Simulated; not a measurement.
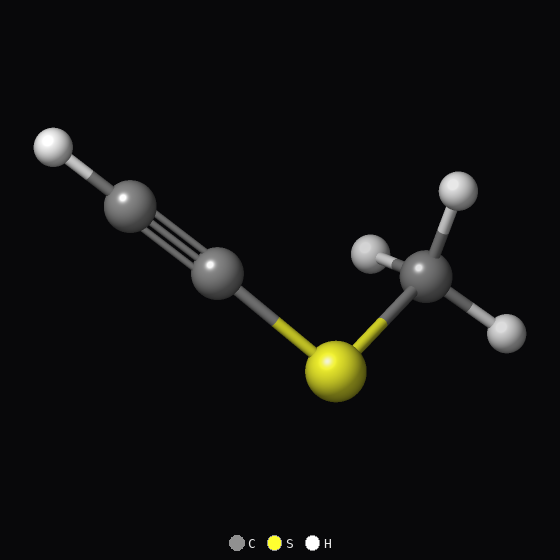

The structure as it stands in the input.

Input file:

```yaml
crystal:
  periodic: [false, false, false]
  atoms:
    - {symbol: C, position_ang: [2.090464, -0.366902, 0.842445]}
    - {symbol: C, position_ang: [0.934229, -0.636050, 0.632167]}
    - {symbol: S, position_ang: [-0.661626, -1.072543, 0.378239]}
    - {symbol: C, position_ang: [-1.243855, 0.336983, -0.590793]}
    - {symbol: H, position_ang: [3.110792, -0.128155, 1.027344]}
    - {symbol: H, position_ang: [-1.157020, 1.256949, -0.015043]}
    - {symbol: H, position_ang: [-0.686657, 0.414583, -1.522927]}
    - {symbol: H, position_ang: [-2.294127, 0.138134, -0.807333]}
basis:
  gaussian: {orbitals: def2-SVP}
hamiltonian: {xc: {name: revPBE}, dispersion: d4}
md: {timestep: 0.5 fs, n_steps: 50, ensemble: nvt_langevin, temperature: 500, initial_velocities: maxwell_boltzmann, friction: 0.01, seed: 909}
```

It was started with:

```sh
dft run in.yaml --threads 2 --pin off --events-out ev --progress --plain --max-ram 4352MiB
```

What the program printed (its end):

```
mean field -14000.60107060 eV, -514.5125993964 hartree, gradient 1.9e-5 eV, S^2 0.000000; 1 other end points of the search recorded, 0 dependent functions left out
the calculation of the forces begins
reference -14000.60110809 eV, -514.5126007739 hartree; 19, 19 occupied and 61, 61 virtual orbitals, 911 factors
md step    50: t =    25.00 fs  T =   166.0 K  F+E_penalty+E_count = -14001.06539146 eV  E_kin = 0.171626 eV  (28 SCF iters, 3 dispersion substeps)
Total energy: -14001.06542895 eV, -514.5296642508 hartree
Atom 0 at     2.124764    -0.368244     0.962712 Å, force    -1.816055    -0.718409    -0.767519 eV/Å
Atom 1 at     0.917222    -0.705825     0.750976 Å, force     2.173653     1.183689    -0.250899 eV/Å
Atom 2 at    -0.715609    -1.006818     0.322890 Å, force     0.216162    -0.111003     0.456891 eV/Å
Atom 3 at    -1.259013     0.402014    -0.774432 Å, force     2.946652     0.613380     0.431394 eV/Å
Atom 4 at     3.228976    -0.220137     0.861057 Å, force    -1.175907    -0.186546     0.345977 eV/Å
Atom 5 at    -1.223420     1.379996    -0.224280 Å, force    -0.105767    -0.468955    -0.239712 eV/Å
Atom 6 at    -0.554099     0.426997    -1.657006 Å, force    -0.539709     0.118351     0.473837 eV/Å
Atom 7 at    -2.236552     0.146466    -1.086441 Å, force    -1.699029    -0.430508    -0.449969 eV/Å
Dipole moment:    -0.099751     0.262508    -0.306997 e Å
```

The calculation finished and met its thresholds.

Cost: the run behind this (8 atoms in its input) needed 49 s (wall time) on 2 threads of Arm Neoverse V1. The host was shared with other jobs. The program was a development build.
